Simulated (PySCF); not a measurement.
**C₄H₇BF₂ (SMILES FB(F)C1CCC1): density, localisation and related maps**

```yaml
atoms:
  - { symbol: F, position_ang: [2.0904, -0.5768, 1.4892] }
  - { symbol: B, position_ang: [1.9620, -0.2553, 0.2164] }
  - { symbol: F, position_ang: [3.1156, -0.0974, -0.4048] }
  - { symbol: C, position_ang: [0.5648, -0.0541, -0.4762] }
  - { symbol: C, position_ang: [-0.3141, 1.1179, 0.0513] }
  - { symbol: C, position_ang: [-1.5294, 0.1840, 0.0868] }
  - { symbol: C, position_ang: [-0.5899, -1.0149, -0.0902] }
  - { symbol: H, position_ang: [0.6622, 0.0142, -1.5607] }
  - { symbol: H, position_ang: [-0.0102, 1.4494, 1.0418] }
  - { symbol: H, position_ang: [-0.3794, 1.9798, -0.6080] }
  - { symbol: H, position_ang: [-2.1941, 0.3289, -0.7623] }
  - { symbol: H, position_ang: [-2.1166, 0.1993, 1.0018] }
  - { symbol: H, position_ang: [-0.3959, -1.5360, 0.8448] }
  - { symbol: H, position_ang: [-0.8660, -1.7395, -0.8522] }
```

Geometry: GFN2-xTB.

Method: PBE0/pcSseg-1, SCF density, gas phase, non-relativistic in PySCF.

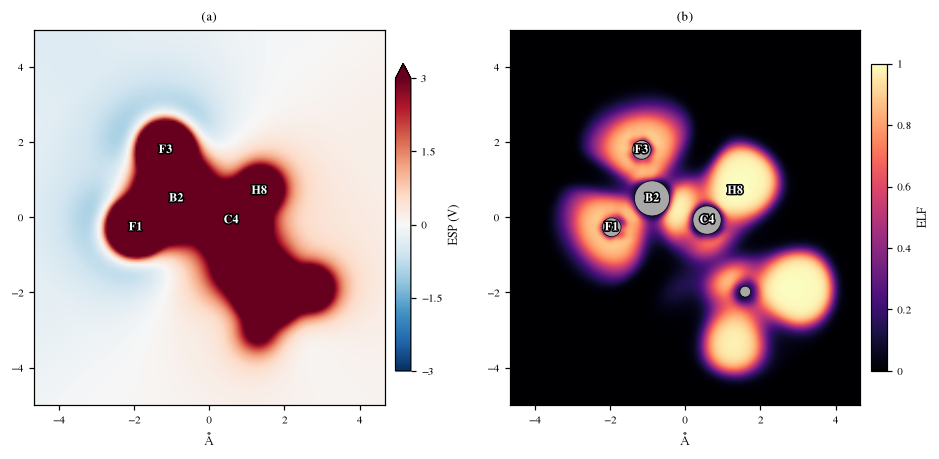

Figure 1. (a) electrostatic potential; (b) ELF on the plane of atoms F1, B2 and C4. Grey discs cover the atomic cores in the ELF map.

> Describe what can be read from this map.

- The plane passes through F, B, C and H nuclei.
- B–F (1.32 Å): the ELF peaks at about 0.85 between the atoms; a shared but strongly polarised pair.
- C–B (1.57 Å): the ELF peaks at about 1 between the atoms; a covalent bond.
- C–H (1.09 Å): the ELF climbs to about 1 towards the hydrogen, as it does in any bond to H; a covalent bond by its length.
- The ELF also peaks beside F1 and F3, away from the bonds: lone-pair regions.
- In this plane, outside the dense part of the molecule, the potential is most negative (−1.0 V) near F3.

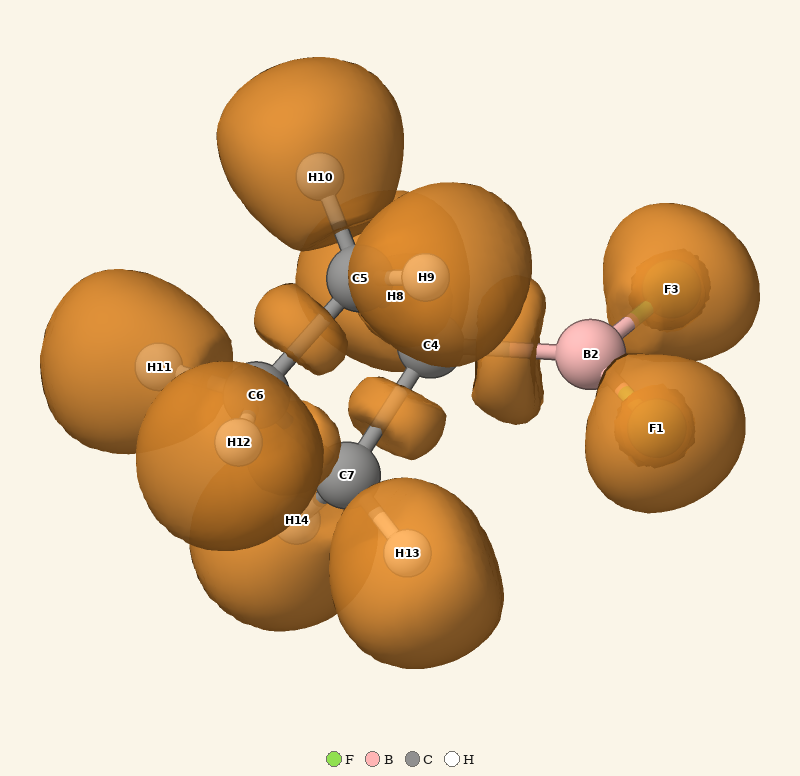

Figure 2. Isosurface of the electron localisation function at 0.75 (orange), seen at a tilt. Core shells and regions of very low density are left out.

> Where are the electrons localised?

The surface consists of one region between bonded B–C atoms (shared pairs), four regions between bonded C–C atoms (shared pairs), seven regions around hydrogen nuclei and two regions on F in which the atom's valence shell and bonds are merged. Along the contacts the grid gives the following. C–C (1.53 Å): the ELF peaks at about 0.95 between the atoms, as expected for a shared electron pair.

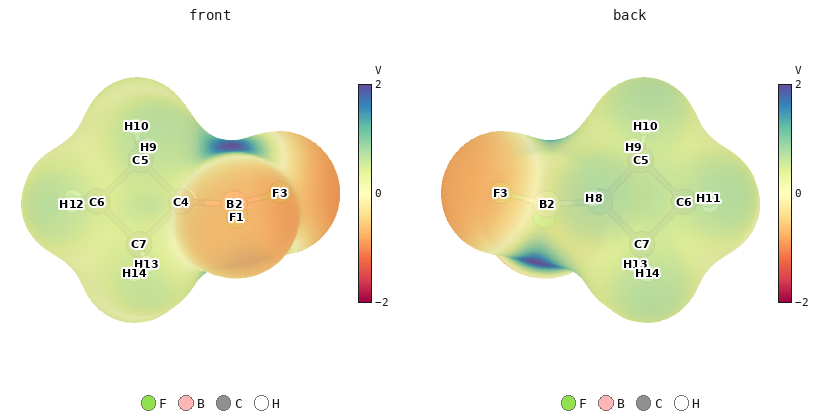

Figure 3. The electrostatic potential painted on the density surface at 0.002 e/bohr³, seen from the front and from behind; red is negative and blue positive.

> Where is the surface potential most negative and most positive?

The most negative region (about −0.9 V, or −21 kcal/mol for a unit charge) lies over F1 and F3, the most positive (about +1.9 V, or +44 kcal/mol for a unit charge) over B2.

> What dipole moment does the calculation give?

Its dipole moment is 1.97 D.

The PBE0/pcSseg-1 NMR shielding run behind this (14 atoms in its input) needed 16 s on one thread of Arm Neoverse V2, with a peak memory of 0.72 GiB. The host was shared, so the time is rough.
